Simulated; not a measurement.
# GeSe2 (model cell, started as fluorite): phonon inputs changed

Aim: a phonon run on GeSe2 (model cell, started as fluorite) at the usual settings, then tests of other inputs against it.

Method: DFT PBE, scalar-relativistic, plane waves, PAW; PAW set soft_1.

The structure was built from a prototype and need not be the compound's stable phase.

### Step 1. The starting structure

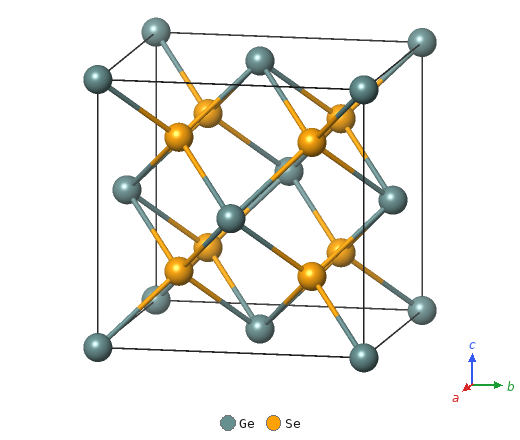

The cell as given, slightly off an axis (germanium teal, selenium orange). This picture shows the conventional cell, with its axes. Some periodic images of atoms are drawn too.

### Step 2. Linear response at the zone centre

The cell comes from relaxations at this level that are not shown. The zone centre comes first: it holds the modes that light can see, as far as symmetry allows. No field response is asked, since the mesh shows no gap.

Input file input.yaml:

```yaml
crystal:
  lattice:
    - [0.0, 3.2996480438, 3.2996480438]
    - [3.2996480438, 0.0, 3.2996480438]
    - [3.2996480438, 3.2996480438, 0.0]
  atoms:
    - { symbol: Ge, position: [0.0, 0.0, 0.0] }
    - { symbol: Se, position: [0.25, 0.25, 0.25] }
    - { symbol: Se, position: [0.75, 0.75, 0.75] }
kpoints:
  mp_grid: { grid: [12, 12, 12] }
hamiltonian:
  xc: pbe
  pseudopotentials: { kind: paw, paw: { folder: soft_1 } }
scf:
  occupations: { method: methfessel_paxton, width: 0.2 }
output:
  eigenvalues: true
phonons:
  method: dfpt
```

On the command line:

```console
$ dft run input.yaml --threads 4 --pin off --max-ram 10240MiB --backend cpu --events-out ev --progress --plain --runs-dir out
```

Numbers of over 12 decimals in the logs are rounded to 6 here.

Output:

```text
zone centre: on kpoints.mp_grid the ground state, and the responses unless they are solved on pairs of k-points, stand on 163 of the mesh's 1728 k-points, reduced under 8 symmetry operations, with k and −k counted as one. Each operation leaves every solved displacement unchanged or reverses it
Engine: dft, aarch64-unknown-linux-gnu
Pseudopotentials: kind: paw
Pseudopotential: Ge, paw, valence charge 14, recommended cutoff 420 eV (normal), soft_1/Ge.paw
Pseudopotential: Se, paw, valence charge 16, recommended cutoff 420 eV (normal), soft_1/Se.paw
Functional definition: PBE
  parameter kappa = 0.804
  parameter beta = 0.066725
  exchange = pbe_x(kappa = kappa, mu = beta*pi^2/3)
  correlation = pbe_c(beta = beta)
Crystal: 3 atoms, lattice volume = 71.851 Å³
Basis set: ecut = 420 eV, 1411 PW (Γ), exchange–correlation on 64×64×64 points (8 copies of the dense FFT grid, shifted against one another)
Bands: 28, of which v1, the nominal top of the filled ones, is band 23 counted from 1 (22 counted from 0)
Symmetry: 48 space group operations
k-points: 163 of 1728 (irreducible under 8 space group operations, time reversal used)
Non-local potential: Ge, projectors of the file, l = 0: 2, l = 1: 2, l = 2: 3, l = 3: 1
Non-local potential: Se, projectors of the file, l = 0: 2, l = 1: 2, l = 2: 3, l = 3: 1
PAW form: soft (Blöchl's): semilocal exchange-correlation on the pseudo side does not see the compensation charge
PAW one-centre angular grid: Ge, 590 points (default); XC on 64 Gauss nodes
PAW one-centre angular grid: Se, 590 points (default); XC on 64 Gauss nodes
Initial density: superposition of atomic densities (chi_scale 0.1, normalization cell, long waves kept (reshape's long-wave potential 0.00 eV rms))
Initial wavefunctions: pseudopotential atomic-orbital guess
Functional: x = pbe(κ = 0.804, μ = 0.219515), c = pbe(β = 0.066725)
SCF iter   1: F=—  HF=-15232.720894 eV  |F-HF|=—  |Δ(HF+E_count)|=         —  Δρ=2.99e-2  dr2=1.06e0  ethr=3.10e-3  ⟨swp⟩=5.5  Hψ=17761  notcnv=0
preconditioner: auto → LDOS  [metal: Δε(μ)=0.013 eV  Ē_g=9.155 eV  σ=0.200 eV  W_gap=0.05  n_scr=14 (ndim 8)  ℏωp=17.5 eV  f_vac=0.063  D(μ)=2.56/eV (n_scr^D=14)  β→1.0]
SCF iter   2: F=—  HF=-15232.409625 eV  |F-HF|=—  |Δ(HF+E_count)|=   3.11e-1  S|Δr|=    0.00e0  Δρ=1.20e-2  dr2=6.63e-2  ethr=2.31e-3  ⟨swp⟩=3.0  Hψ=9249  notcnv=0  defer=18
SCF iter   3: F=—  HF=-15232.384787 eV  |F-HF|=—  |Δ(HF+E_count)|=   2.48e-2  S|Δr|=    0.00e0  Δρ=3.54e-3  dr2=1.33e-2  ethr=1.44e-4  ⟨swp⟩=2.0  Hψ=9058  notcnv=0  defer=18
SCF iter   4: F=—  HF=-15232.371070 eV  |F-HF|=—  |Δ(HF+E_count)|=   1.37e-2  S|Δr|=    0.00e0  Δρ=1.21e-3  dr2=1.83e-3  ethr=2.90e-5  ⟨swp⟩=2.0  Hψ=7217  notcnv=0  defer=18
SCF iter   5: F=—  HF=-15232.369887 eV  |F-HF|=—  |Δ(HF+E_count)|=   1.18e-3  S|Δr|=    0.00e0  Δρ=2.15e-4  dr2=4.05e-5  ethr=3.98e-6  ⟨swp⟩=2.0  Hψ=8391  notcnv=0  defer=18
SCF iter   6: F=—  HF=-15232.369851 eV  |F-HF|=—  |Δ(HF+E_count)|=   3.64e-5  S|Δr|=    0.00e0  Δρ=5.82e-5  dr2=3.28e-6  ethr=8.81e-8  ⟨swp⟩=2.0  Hψ=8538  notcnv=0  defer=9
SCF iter   7: F=—  HF=-15232.369853 eV  |F-HF|=—  |Δ(HF+E_count)|=   2.44e-6  S|Δr|=    0.00e0  Δρ=1.01e-5  dr2=1.18e-7  ethr=7.13e-9  ⟨swp⟩=2.0  Hψ=5879  notcnv=0  defer=9
SCF iter   8: F=—  HF=-15232.369853 eV  |F-HF|=—  |Δ(HF+E_count)|=   8.28e-8  S|Δr|=    0.00e0  Δρ=2.05e-6  dr2=4.80e-9  ethr=2.57e-10  ⟨swp⟩=2.0  Hψ=5890  notcnv=0  defer=9
SCF iter   9: F=—  HF=-15232.369853 eV  |F-HF|=—  |Δ(HF+E_count)|=  9.75e-10  S|Δr|=    0.00e0  Δρ=1.60e-7  dr2=1.36e-11  ethr=1.04e-11  ⟨swp⟩=2.0  Hψ=6124  notcnv=0  defer=9
SCF iter  10: F=-15232.369853 eV  HF=-15232.369853 eV  |F-HF|=3.64e-12  |Δ(HF+E_count)|=  7.28e-12  S|Δr|=    0.00e0  Δρ=2.38e-8  dr2=5.81e-13  ethr=1.00e-12  ⟨swp⟩=5.3  Hψ=20449  notcnv=0
SCF 1 converged in 10 iterations: F = -15232.369853 eV  dr2 = 5.81e-13
  greatest PAW one-centre occupation: 1.000 electrons in one spin orbital (limit 2), on the Se atom at site 2 (counted from 0), in its partial waves of l = 2
DFPT response loops at Γ: preconditioner auto → Kerker (q_TF=auto, 2.533 Å⁻¹) (partly filled bands, converged f_vac=0.083); β = 1.00, the filter's whole step (`scf.mixing.beta` (0.50) is not read by the response loops under this deck's `scf.mixing.preconditioner`; to damp them name `kerker` or `kerker_dos`, under which they read `scf.mixing.beta`, and type it under 1.00, their step now; both keys bind the ground state too); Broyden in place of MSR1
SCF converged after 10 iterations
Stability not checked: this state was not tested for a lower state beside it, because cold or Methfessel-Paxton smearing, or corrected tetrahedra, fill the levels in a way that the test cannot read (fill_not_monotonic; see scf.lower_state_search)
Free energy (F): -15232.369853 eV
Harris-Foulkes:  -15232.369853 eV  (|F-HF|=3.64e-12)
Internal energy: -15232.369145 eV  (E = F + TS)
E sigma→0 (E₀):  -15232.369676 eV
Entropy (-TS):   -0.000708 eV (-0.236 meV/atom)
Fermi energy:    7.767938 eV
--- Per-component energies (eV) ---
  E_band       = -931.555439
  E_kinetic    = 309.244427
  E_local      = -7364.338615  (includes V_loc(G=0)·N_el)
  E_nonlocal   = -494.958803
  E_hartree    = 3759.938877
  E_xc         = -240.625167
  E_vxc        = -243.868218  (∫ρ·V_xc dr)
  E_paw        = -6267.522310  (= ΣΔE_a)
  E_vpaw       = -657.511213  (= ΣTr[D̂ρ^β])
  E_aug_tail   = -0.000727  (compensation charges beyond the density's cutoff)
  E_ewald      = -4934.106826
  E_smearing   = -0.000708  (= −TS)
  E_closure    = 0.000000  (closes the sum)
  Σ components = -15232.369853   (vs F -15232.369853, Δ=0.00e0)
--- Band table (eV; the first three rows and the last of 163) ---
  k-point 0: bands = [... 19 lower, 4.8226, 4.8226, 6.3121, 6.3121, 6.3121, 9.7973, 9.7973, 9.7973, ... 1 higher]
  k-point 1: bands = [... 19 lower, 4.7887, 4.7887, 6.2915, 6.2915, 6.7565, 9.8042, 9.8494, 9.8494, ... 1 higher]
  k-point 2: bands = [... 19 lower, 4.7087, 4.7087, 6.2113, 6.2113, 7.5253, 9.9898, 10.0444, 10.0444, ... 1 higher]
  k-point 162: bands = [... 19 lower, 4.9553, 4.9553, 6.9502, 8.5050, 8.6891, 10.8813, 12.1042, 12.1042, ... 1 higher]
--- Phonons (Γ-DFPT): 2 representative perturbations + reference, on 163 of 1728 k-points (Σ response iterations 6) ---
  k mesh reduced under 8 symmetry operations, with k and −k counted as one. Each operation leaves every solved displacement unchanged or reverses it
  ASR residual: 4.858e-5 → 0.000e0 eV/Å²; symmetrization residual: 1.029e-6 eV/Å²
  ASR residual per site (eV/Å²): 4.86e-5 8.54e-6 8.54e-6
  Γ frequencies (cm⁻¹): 0.00 0.00 0.00 68.61 68.61 68.61 88.32 88.32 88.32
  non-analytic LO–TO correction: not included (Born effective charges unavailable; polar crystals: no LO–TO splitting at Γ)
```

It took 28 s on 4 threads of Arm Neoverse V2, shared host; peak memory 1.2 GiB.

Numbers from this step:

```
volume per atom                                         : 23.95 Å³
gap on the k-mesh                                       : 0 eV
sum-rule residual before enforcement                    : 4.86e-5 eV/Å²
point group                                             : m-3m
highest optical mode at the zone centre (no LO-TO term) : 88.32 cm⁻¹
lowest optical zone-centre mode                         : 68.61 cm⁻¹
```

Patterns of degenerate modes are one choice out of their space. Modes at Γ, with each element's share of the kinetic energy:

| mode | frequency (cm⁻¹) | symmetry | Ge % | Se % |
| --- | --- | --- | --- | --- |
| 1 | 0.0 | acoustic | 31 | 69 |
| 2 | 0.0 | acoustic | 31 | 69 |
| 3 | 0.0 | acoustic | 31 | 69 |
| 4 | 68.6 | T1u | 68 | 32 |
| 5 | 68.6 | T1u | 68 | 32 |
| 6 | 68.6 | T1u | 68 | 32 |
| 7 | 88.3 | T2g | 0 | 100 |
| 8 | 88.3 | T2g | 0 | 100 |
| 9 | 88.3 | T2g | 0 | 100 |

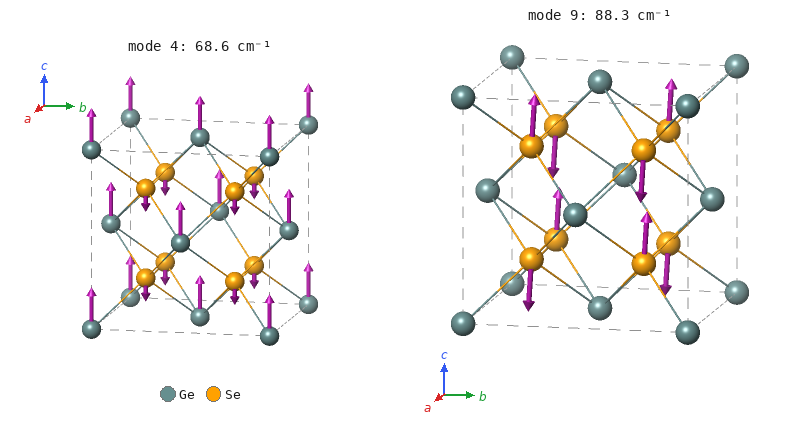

Displacement patterns of modes 4 and 9 at Γ; arrows are exaggerated. Some periodic images of atoms are drawn too.

Before it was imposed, the acoustic sum rule was missed by 4.9e-5 eV/Å². Small misses are needed for a sound result but don't prove that mesh and cutoff are converged. The lowest optical mode is real, 68.6 cm⁻¹.

### Step 3. Response at finite wavevector

Stability and thermal properties need the whole zone. Linear response on a 4×4×4 q mesh gives force constants as far as a supercell of that size would.

Edit input.yaml of step 2 so:

```diff
@@ -20 +20,8 @@
   method: dfpt
+  qmesh: [4, 4, 4]
+  temperatures: { t_max: 1000, t_step: 50 }
+  qpath:
+    path:
+      - [[0.0, 0.0, 0.0], [0.5, 0.0, 0.5], [0.625, 0.25, 0.625]]
+      - [[0.375, 0.375, 0.75], [0.0, 0.0, 0.0], [0.5, 0.5, 0.5], [0.5, 0.25, 0.75], [0.5, 0.0, 0.5]]
+    npoints: 10
```

Output:

```text
Warning: phonons: the dynamical matrix that this run interpolates holds no multipole term above the dipole-dipole one, and a site of this crystal is no centre of inversion, so its interpolated transverse optical and acoustic branches and sound speeds can stay off near Gamma, and the density of states and the thermodynamics with them. What a run solves at a wave vector of phonons.qpoints, Gamma apart, where the deck admits one, is free of this, and under fd what a larger phonons.supercell samples
[...]
Crystal: 3 atoms, lattice volume = 71.851 Å³
Basis set: ecut = 420 eV, 1411 PW (Γ), exchange–correlation on 64×64×64 points (8 copies of the dense FFT grid, shifted against one another)
Bands: 28, of which v1, the nominal top of the filled ones, is band 23 counted from 1 (22 counted from 0)
Symmetry: 48 space group operations
k-points: 72 of 1728
[...]
SCF iter   1: F=—  HF=-15232.720992 eV  |F-HF|=—  |Δ(HF+E_count)|=         —  Δρ=2.99e-2  dr2=1.06e0  ethr=3.10e-3  ⟨swp⟩=5.6  Hψ=7886  notcnv=0
[...]
SCF iter  10: F=-15232.369853 eV  HF=-15232.369853 eV  |F-HF|=5.46e-12  |Δ(HF+E_count)|=  1.82e-11  S|Δr|=    0.00e0  Δρ=2.39e-8  dr2=5.91e-13  ethr=1.00e-12  ⟨swp⟩=5.3  Hψ=9035  notcnv=0
SCF 1 converged in 10 iterations: F = -15232.369853 eV  dr2 = 5.91e-13
[...]
iter 1 solved again at ethr=2.96e-8 eV; its pass at ethr=3.10e-3 eV (dr2=1.36e-5 eV) is discarded
SCF iter   1: F=—  HF=-15232.369851 eV  |F-HF|=—  |Δ(HF+E_count)|=         —  Δρ=2.41e-7  dr2=2.31e-11  ethr=2.96e-8  ⟨swp⟩=2.9  Hψ=12987  notcnv=0
eigensolver tolerance schedule: the retry pair's looser diagonalisation over-reported the residual by 589012.25 of it (diagonalisation noise at an unbounded share of the residual, at the tolerance the schedule requests for it); recorded, not acted on — ethr = c·dr2/N_el stays at c = 1.0e-1
[...]
SCF iter   2: F=—  HF=-15232.369853 eV  |F-HF|=—  |Δ(HF+E_count)|=   2.12e-6  S|Δr|=    0.00e0  Δρ=3.47e-7  dr2=5.08e-11  ethr=1.00e-12  ⟨swp⟩=3.0  Hψ=4878  notcnv=0
SCF iter   3: F=-15232.369853 eV  HF=-15232.369853 eV  |F-HF|=1.09e-11  |Δ(HF+E_count)|=  4.73e-11  S|Δr|=    0.00e0  Δρ=1.37e-7  dr2=6.28e-12  ethr=1.00e-12  ⟨swp⟩=2.3  Hψ=6192  notcnv=0
SCF 2 converged in 3 iterations: F = -15232.369853 eV  dr2 = 6.28e-12
phonons: the bands overlap, so this run is a metal and interpolates without the dipole-dipole term. If the crystal is really an insulator or semiconductor, its LO-TO splitting is missing
NSCF: frozen V_eff on 72 k-points
[...]
DFPT response loops at q = (0, 0, 0) (fractional): preconditioner auto → Kerker (q_TF=auto, 2.533 Å⁻¹) (partly filled bands, converged f_vac=0.083); β = 1.00, the filter's whole step (`scf.mixing.beta` (0.50) is not read by the response loops under this deck's `scf.mixing.preconditioner`; to damp them name `kerker` or `kerker_dos`, under which they read `scf.mixing.beta`, and type it under 1.00, their step now; both keys bind the ground state too); Broyden in place of MSR1
[...]
SCF converged after 10 iterations
[...]
Free energy (F): -15232.369853 eV
[...]
Internal energy: -15232.369145 eV  (E = F + TS)
E sigma→0 (E₀):  -15232.369676 eV
Entropy (-TS):   -0.000708 eV (-0.236 meV/atom)
Fermi energy:    7.767938 eV
[...]
--- Band table (eV; the first three rows and the last of 72) ---
  k-point 0: bands = [... 19 lower, 4.8226, 4.8226, 6.3121, 6.3121, 6.3121, 9.7973, 9.7973, 9.7973, ... 1 higher]
  k-point 1: bands = [... 19 lower, 4.7887, 4.7887, 6.2915, 6.2915, 6.7565, 9.8042, 9.8494, 9.8494, ... 1 higher]
  k-point 2: bands = [... 19 lower, 4.7087, 4.7087, 6.2113, 6.2113, 7.5253, 9.9898, 10.0444, 10.0444, ... 1 higher]
  k-point 71: bands = [... 19 lower, 4.9553, 4.9553, 6.9502, 8.5050, 8.6891, 10.8813, 12.1042, 12.1042, ... 1 higher]
--- Phonons (Γ-DFPT): 2 representative perturbations + reference (Σ response iterations 6) ---
  ASR residual: 4.811e-5 → 0.000e0 eV/Å²; symmetrization residual: 9.953e-7 eV/Å²
  ASR residual per site (eV/Å²): 4.81e-5 8.36e-6 8.36e-6
  Γ frequencies (cm⁻¹): 0.00 0.00 0.00 68.61 68.61 68.61 88.32 88.32 88.32
--- Phonons (arbitrary-q DFPT): 8 irreducible q on the 4×4×4 mesh ---
  q = [0.0000, 0.0000, 0.0000] (star 1, of the zone-centre solve; hermiticity 1.48e-6, symmetrization 3.80e-11): -0.00 0.00 0.00 68.61 68.61 68.61 88.32 88.32 88.32
  q = [0.0000, 0.0000, 0.2500] (star 8, 2 solved perturbations on 936 of 1728 k-point pairs; hermiticity 3.08e-6, symmetrization 1.62e-9): -52.47 -52.47 -34.68 43.67 52.31 52.31 77.57 87.04 87.04
[...]
q = [0.0000, 0.2500, 0.2500] (star 6, 4 solved perturbations in 1608 linear systems a pass and spin channel, the states on 510 of 1728 k-point pairs; hermiticity 5.76e-6, symmetrization 4.65e-8): -36.82 -27.01 -25.96 -25.96 48.67 48.67 51.64 88.97 88.97
[...]
sum rule: each row above includes the acoustic sum rule's correction from the zone centre's row sums; it moved no ω² by more than (0.42 cm⁻¹)²
  mesh force constants: q→R imaginary residual 2.50e-17; ASR residual 4.811e-5 → 0.000e0 eV/Å²; symmetrization residual 4.441e-16 eV/Å²
  interpolated dispersion: 62 rows × 9 modes
  density of states and harmonic sums: on the 16×16×16 q-mesh, interpolated from the force constants of a 4×4×4 supercell (no non-analytic term)
  largest difference from the sums on the solved wave vectors: F 9.90e-3 eV, S 1.18e-5 and C_V 2.03e-6 eV/K
  zero-point energy: 0.021435 eV/cell   skipped modes (ω ≤ 0): 522, of them read as no rigid motion or as one in doubt: 519 (3.646e0 modes/cell left out, lowest -121.12 cm⁻¹)   left out of the sums: 4.05e-1 of the cell's modes: C_V's classical limit lies that fraction below 3 k_B per atom; for a crystal, a wire or a layer, F and S can be off by more, and a phonons.interpolated_qmesh denser along its periods is the remedy for the sampling
```

The job ended after 16 min (4 threads; peak memory 6.7 GiB; 63 min of CPU time).

Numbers from this step:

```yaml
sum_rule_residual_before_enforcement: 4.81e-5 eV/Å²
lowest_frequency_on_the_path: -121.1 cm⁻¹
highest_frequency_on_the_path_or_at_a_solved_wavevector: 104.2 cm⁻¹
lowest_mode_on_the_q_mesh_acoustic_modes_at_gamma_apart: -121.1 cm⁻¹
```

Frequencies (cm⁻¹) solved at each irreducible wavevector; negative means imaginary. Frequencies by wavevector, by row:

```
q in reciprocal lattice units  star  mode 1  mode 2  mode 3  mode 4  mode 5  mode 6  mode 7  mode 8  mode 9
                        0 0 0     1       0       0       0    68.6    68.6    68.6    88.3    88.3    88.3
                     0 0 0.25     8   -52.5   -52.5   -34.7    43.7    52.3    52.3    77.6      87      87
                     0 0 -0.5     4   -85.6   -53.5   -53.5   -50.7    59.4    59.4    62.5    62.5    75.9
                  0 0.25 0.25     6   -36.8     -27     -26     -26    48.7    48.7    51.6      89      89
                  0 0.25 -0.5    24    -103   -58.9   -46.8    15.2      22      73    76.9    82.3    86.2
                 0 0.25 -0.25    12   -75.6   -61.2     -46   -35.4    53.6    60.5    62.9      69    87.5
                  0 -0.5 -0.5     3  -121.1   -37.5   -37.5   -10.4   -10.4      59    67.5    67.5      99
              0.25 -0.5 -0.25     6  -105.4   -54.9   -54.9   -35.7   -18.6    52.2    65.5    65.5   104.2
```

Symmetry leaves 8 wavevectors to solve. The lowest mode among them, the acoustic zeros apart, lies at q = (0, -0.5, -0.5) and is imaginary, 121.1i cm⁻¹, so the energy falls along it.

(Continued in part 2 of 2.)

[Logs are printed without paths, hosts, clocks, repeated set-up lines and the standing remarks that a program may print on its own settings, such as how far it seeks lower states.]

[Hosts, paths, dates, database ids (printed as entryN), source tags and the programs' standing remarks are cut or masked in the printed files.]
